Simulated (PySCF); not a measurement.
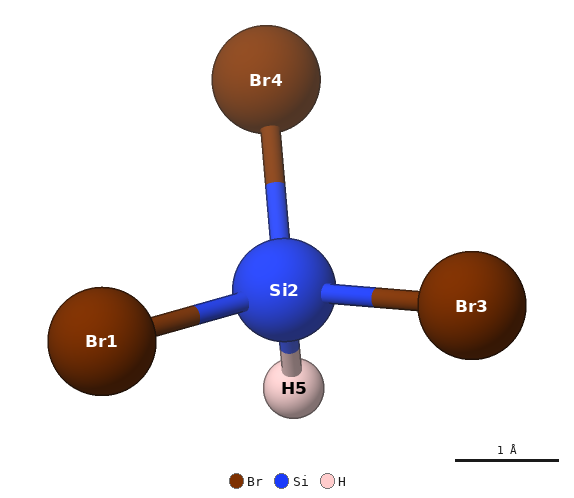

The geometry was computed by an optimisation with PBE0-D3(BJ)/def2-SVP. No frequency run is at hand to confirm it as a minimum.

Give these bond angles: Br1–Si2–Br3, Br1–Si2–H5.

```csv
angle,degrees
Br1–Si2–Br3,109.9
Br1–Si2–H5,108.9
```

The PBE0-D3(BJ)/def2-SVP geometry optimisation behind this (5 atoms in its input) needed 94 s on one thread (processor not recorded).
